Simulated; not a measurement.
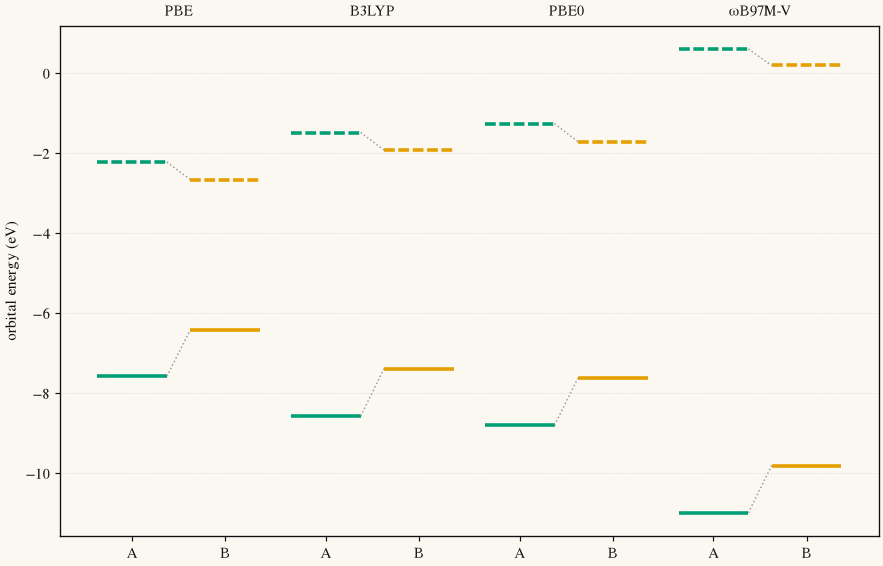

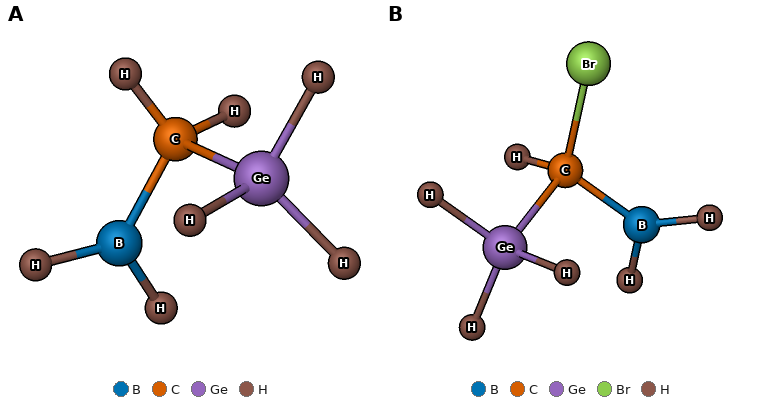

One change: A, CH₇BGe (SMILES B[CH2][GeH3]), becomes B, CH₆BBrGe (SMILES B[C@@H]([GeH3])Br). H on C is replaced by Br. HOMO (solid) and LUMO (dashed) computed in def2-TZVPP at PBE0-D4/def2-TZVP geometries, both minima by their frequencies, gas phase. Empty levels above zero depend strongly on the basis.

What does the change do to HOMO and LUMO?

Answer. PBE: the HOMO rises by 1.15 eV, the LUMO falls by 0.44 eV, and the separation goes from 5.36 to 3.76 eV. B3LYP: the HOMO rises by 1.18 eV, the LUMO falls by 0.44 eV, and the separation goes from 7.09 to 5.47 eV. PBE0: the HOMO rises by 1.18 eV, the LUMO falls by 0.45 eV, and the separation goes from 7.54 to 5.91 eV. ωB97M-V: the HOMO rises by 1.18 eV, the LUMO falls by 0.41 eV, and the separation goes from 11.60 to 10.00 eV.

Do the functionals agree on the effect?

Answer. They agree on the direction for both levels; the HOMO shift lies between 1.15 and 1.18 eV and the LUMO shift between −0.45 and −0.41 eV, while the separations themselves differ by up to 6.2 eV between functionals.
